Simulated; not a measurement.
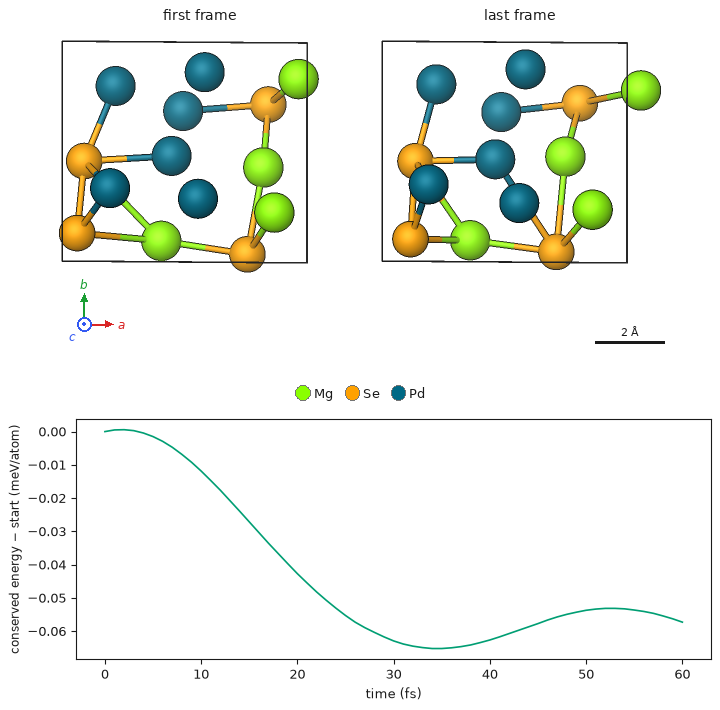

Molecular dynamics of an amorphous cell of composition Mg₂Pd₃Se₂ (14 atoms in the cell), 60 fs long. A ball-and-stick model of the simulation cell, seen along the c axis. Bonds to atoms that aren't drawn are left out.

Computed with an electronic-structure code, DFT, PAW plane waves, PBE. Set-up: plane-wave cutoff 420 eV; k-point mesh 2 × 3 × 3; Fermi-Dirac smearing 0.05 eV; Nosé-Hoover thermostat (NVT); set temperature 100 K; time step 1 fs.

### Is this trajectory numerically sound?

The conserved quantity stays between −0.065 and 0.00057 meV per atom of its start. A straight-line fit has a slope that amounts to −0.061 meV per atom over 60 fs (under 0.1 % of the mean kinetic energy), and the ripple about it is under 0.1 % of the kinetic energy's fluctuation. With a drift under 2 % and a ripple under 7 %, the integration is accurate. Over the second half the temperature averages 1169 K (spread ±76 K). That is above the set 100 K, because the structure releases potential energy faster than the thermostat removes it. The potential energy still changes at the end, so equilibrium isn't shown. The potential energy in the second half lies on average 220 meV per atom below the first frame. The first frame is far from relaxed (forces up to 4.2 eV/Å), so much of the motion is the structure settling.

Limits of the set-up: the periodic images lie only 5.2 Å apart, so the values are limited by the cell's size.

The run behind this (14 atoms in its input) took 10 min on 2 threads of Arm Neoverse V1. Command: `dft run input.yaml --threads 2 --pin off --max-ram 2560MiB --backend cpu --events-out ev --progress --plain --runs-dir out`. The host was shared, so the time is rough. The program was a development build.
